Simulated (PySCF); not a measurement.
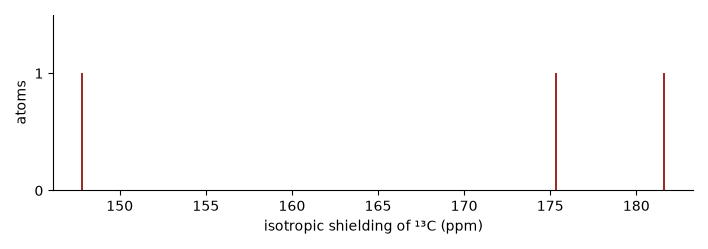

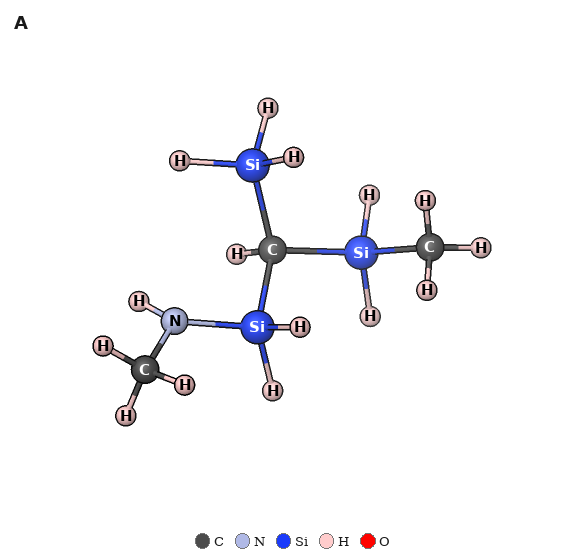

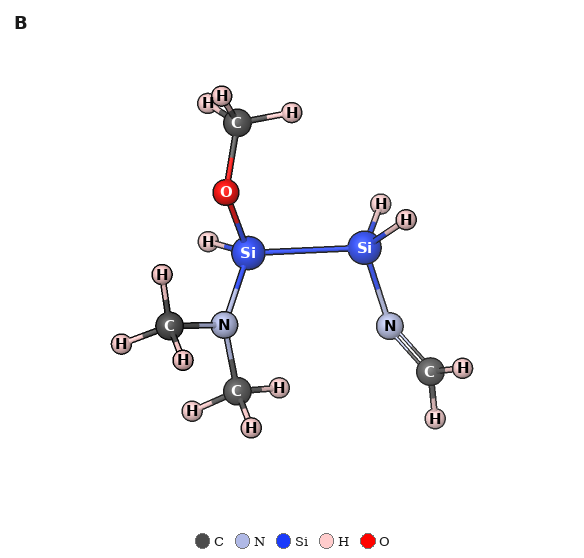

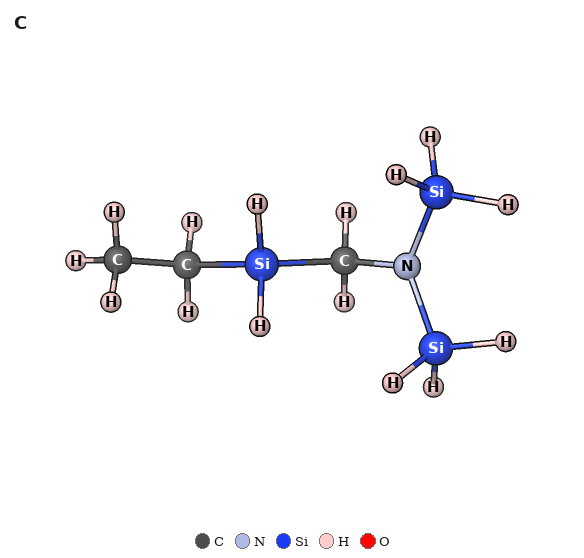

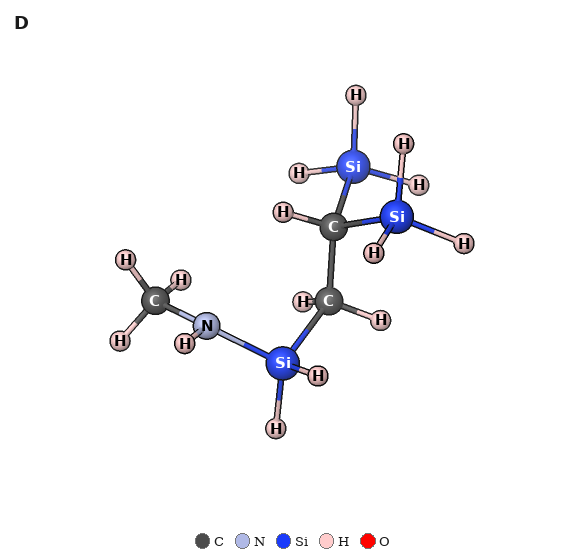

The sticks are computed shieldings of one of the molecules, for one fixed geometry (GFN2-xTB) with near-equal lines merged to their mean. Low shielding means a high chemical shift. Method: GIAO PBE0/pcSseg-1 NMR shielding, non-relativistic, gas phase (PySCF 2.14.0).

### Match the spectrum to a structure.

C, `CC[SiH2]CN([SiH3])[SiH3]`. Its 3 C atoms give lines at 147.8, 175.3, 181.6 ppm.

The geometry is semi-empirical. Around Si such bond lengths and angles can be off by a tenth of an ångström or more and by several degrees, and values that hang on the shape move with them.

Run times: 4 timed runs behind this (PBE0/pcSseg-1 NMR shielding; inputs of 22 to 23 atoms) took 42 to 52 s of wall time each, on one thread of Arm Neoverse V1 or Arm Neoverse V2. The hosts were shared, so the times are rough.
